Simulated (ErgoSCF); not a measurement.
**SiH2O2 (SMILES O[Si]O): levels of theory compared**

We compute a comparison of 4 runs (HF/STO-3G, HF/def2-SVP, PBE0/def2-SVP, B3LYP/6-31+G*) of SiH2O2. 

The results are computed with ErgoSCF 3.8.

### Step 1. The molecule

SiH2O2: 5 atoms, total charge 0, spin state singlet. As SMILES, `O[Si]O`. The shape is that of a PBE0-D4/def2-TZVP optimisation. This is one conformer, not always the lowest.

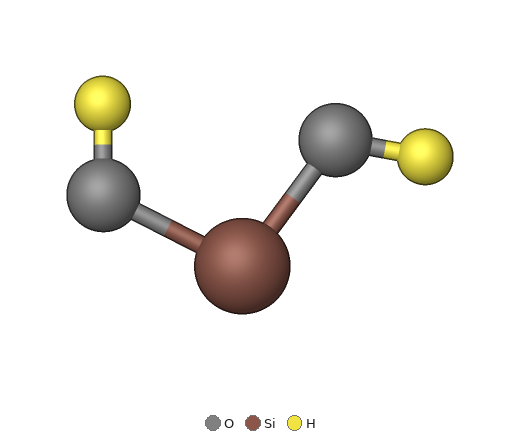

The structure, seen from a chosen angle (oxygen grey, silicon brown, hydrogen yellow).

### Step 2. A single-point energy at HF/STO-3G (run 1)

The input, input.xyz:

```xyz
5
H2O2Si
O     -1.443200    -0.105600    -0.275000
Si    -0.212000    -0.791300     0.567700
O      1.036000     0.187500     0.068600
H     -1.231900     0.648900    -0.836100
H      1.901100    -0.013100     0.433400
```

The input, job.ego:

```
set_nthreads(1)
molecule "input.xyz"
scf.output_mulliken_pop = 1
charge = 0
scf.use_diagonalization = 1
basis = "STO-3G"
tmpdir = "."
scf.max_number_of_iterations = 120
run "HF"
```

The basis set STO-3G is read from a file made from the Basis Set Exchange's data (not shown).

The run is started by

```sh
$ ergo job.ego
```

Log:

```text
[...]
INSC SCF_general constructor, number of basis functions: 21
[...]
INSC Energy   1 =       -387.85539648207
[...]
INDE E_LUMO =          0.27881367049
[...]
INSC Energy  12 =       -434.44959785394  ( diff      0.000000000000568 )
[...]
RESC CONVERGED after  12 iterations.
RESC FINAL ENERGY:       -434.44959785394
[...]
INSC SCF: dipole_moment_x [atomic units] =       0.56579917
INSC SCF: dipole_moment_y [atomic units] =      -0.03863859
INSC SCF: dipole_moment_z [atomic units] =       0.16339483
[...]
```

Wall time 1.2 s (1 thread of AMD EPYC 7B13 (Zen 3), shared host); peak memory 0.26 GiB.

### Step 3. A single-point energy at HF/def2-SVP (run 2)

The input, input.ego:

```
# H2O2Si
set_nthreads(1)
molecule_inline Angstrom
O     -1.443200    -0.105600    -0.275000
Si    -0.212000    -0.791300     0.567700
O      1.036000     0.187500     0.068600
H     -1.231900     0.648900    -0.836100
H      1.901100    -0.013100     0.433400
EOF
tmpdir = "."
scf.output_mulliken_pop = 1
scf.use_diagonalization = 1
basis = "def2-SVP"
scf.max_number_of_iterations = 120
run "HF"
```

The basis set def2-SVP is read from a file made from the Basis Set Exchange's data (not shown).

The run is started by

```sh
$ ergo < input.ego
```

Log:

```text
[...]
INSC SCF_general constructor, number of basis functions: 56
[...]
INSC Energy   1 =       -198.34338191130
[...]
INDE E_LUMO =          0.08758281089
[...]
INSC Energy  18 =       -439.66738883458  ( diff     -0.000000000001592 )
[...]
RESC CONVERGED after  18 iterations.
RESC FINAL ENERGY:       -439.66738883458
[...]
INSC SCF: dipole_moment_x [atomic units] =       0.72526696
INSC SCF: dipole_moment_y [atomic units] =       0.25565582
INSC SCF: dipole_moment_z [atomic units] =      -0.03729695
[...]
```

It took 11 s on 1 thread of AMD EPYC 7B13 (Zen 3), shared host; peak memory 0.26 GiB.

Run 3 isn't shown in full; the table further down has it.

### Step 4. The energy at B3LYP/6-31+G(d) (spherical functions) (run 4)

The input, molecule.xyz:

```xyz
5

O     -1.443200    -0.105600    -0.275000
Si    -0.212000    -0.791300     0.567700
O      1.036000     0.187500     0.068600
H     -1.231900     0.648900    -0.836100
H      1.901100    -0.013100     0.433400
```

The input, ergo.in:

```
set_nthreads("env")
molecule "molecule.xyz"
XC.radint = 1e-11
XC.sparse_mode = 0
scf.use_diagonalization = 1
XC.angint = 41
scf.max_number_of_iterations = 120
tmpdir = "."
basis = "6-31+G*"
scf.output_mulliken_pop = 1
run "B3LYP-G"
```

The basis set 6-31+G* is read from a file made from the Basis Set Exchange's data (not shown).

The run is started by

```sh
$ ergo ergo.in
```

Log:

```text
[...]
INDF Weighted mixed functional:
[...]
INSC Energy   1 =       -200.32944987024
[...]
INDE E_LUMO =         -0.05438944473
[...]
INSC Energy  29 =       -441.20238665564  ( diff     -0.000000000001023 )
[...]
RESC CONVERGED after  29 iterations.
RESC FINAL ENERGY:       -441.20238665564
[...]
INSC SCF: dipole_moment_x [atomic units] =       0.74454237
INSC SCF: dipole_moment_y [atomic units] =       0.20009063
INSC SCF: dipole_moment_z [atomic units] =       0.01216623
[...]
```

Wall time 33 s (1 thread of AMD EPYC 7B13 (Zen 3), shared host); peak memory 0.26 GiB.

### Step 5. The series

| run | level | integration grid | radint | energy (Eh) | dipole moment (D) | wall time |
| --- | --- | --- | --- | --- | --- | --- |
| 1 | HF/STO-3G | – | – | -434.449598 | 1.50 | 1.2 s |
| 2 | HF/def2-SVP | – | – | -439.667389 | 1.96 | 11 s |
| 3 | PBE0/def2-SVP | Turbo | 1e-11 | -440.704195 | 1.99 | 14 s |
| 4 | B3LYP/6-31+G* (spherical functions) | Turbo | 1e-11 | -441.202387 | 1.96 | 33 s |

### Step 6. Results

| quantity | value |
| --- | --- |
| run 4: total energy | -441.20239 Eh |
| run 4: dipole moment | 1.96 D |

**Reading.** The dipole moment (its size) runs from 1.50 D (HF/STO-3G) to 1.99 D (PBE0/def2-SVP). The two ends differ in method and basis. Totals of different functionals can't be ranked against each other. In run 1 the basis is minimal, so the values are rough. All runs together took 58 s, the longest 33 s.
